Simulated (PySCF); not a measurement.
C₄H₇BSi (SMILES BC1=C[SiH2]C=C1)

```tsv
atom	x (Å)	y (Å)	z (Å)
B	2.3391	0.1668	0.0667
C	0.8013	0.0425	0.0224
C	0.1340	-1.1390	-0.0234
Si	-1.7344	-0.8677	-0.0693
C	-1.4118	0.9858	-0.0179
C	-0.0945	1.2118	0.0245
H	2.8546	1.2174	0.1008
H	2.9974	-0.8008	0.0666
H	0.6631	-2.0783	-0.0301
H	-2.4162	-1.3904	1.1156
H	-2.3484	-1.3346	-1.3131
H	-2.1325	1.7875	-0.0195
H	0.3440	2.1998	0.0591
```

Geometry: GFN2-xTB.

Method: PBE0/pcSseg-1, SCF density, gas phase, non-relativistic (PySCF).

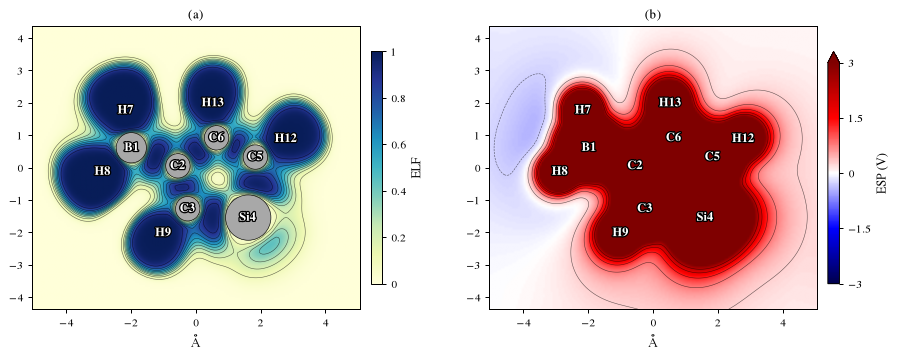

Figure 1. (a) electron localisation function; (b) electrostatic potential on the plane of atoms C5, C6 and H13. Grey discs cover the atomic cores in the ELF map.

> Read the bonding off the picture.

- Atoms in the plane: B, C, Si and H.
- C–C (1.34 Å): the ELF peaks at about 0.95 between the atoms: a short, multiple covalent bond.
- C–B (1.54 Å): the ELF peaks at about 1 between the atoms: a covalent bond.
- C–Si (1.88 Å): the ELF peaks at about 0.95 between the atoms: a covalent bond.
- C–H (1.08 Å): the ELF climbs to about 1 towards the hydrogen, as it does in any bond to H (an ordinary covalent bond to hydrogen).
- C–C (1.47 Å): the ELF peaks at about 0.95 between the atoms; a covalent bond.
- In this plane, outside the dense part of the molecule, the potential is most negative (−0.4 V) near H8.

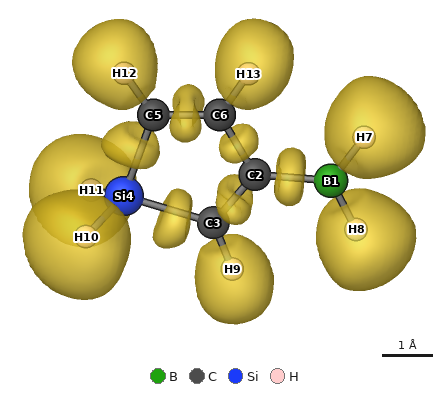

Figure 2. Isosurface of the electron localisation function at 0.8 (yellow), seen at a tilt. Only the valence region is drawn (cores and ρ < 0.01 e/Å³ removed).

> Identify the bonds, lone pairs and shells in this picture.

At this value the surface marks out one region between bonded B–C atoms (shared pairs), three regions between bonded C–C atoms (shared pairs), two regions between bonded C–Si atoms (shared pairs) and seven regions around hydrogen nuclei.

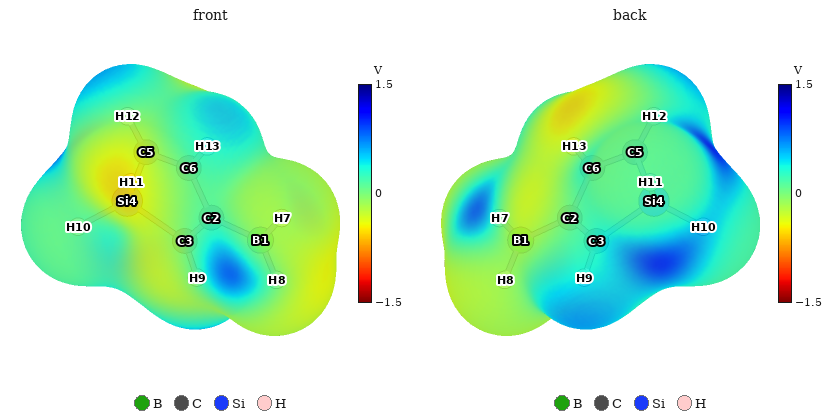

Figure 3. The electrostatic potential painted on the density surface at 0.001 e/bohr³, seen from the front and from behind; the colour scale runs from red (negative) to blue (positive).

> Where is the surface potential most negative and most positive?

The most negative region (about −0.5 V) lies over the π face of C5 and C6, the most positive (about +1.0 V) over Si4.

The PBE0/pcSseg-1 NMR shielding run behind this (13 atoms in its input) needed 63 s (wall time) on one thread of AMD EPYC, with a peak memory of 0.7 GiB. The host was shared, so the time is rough.
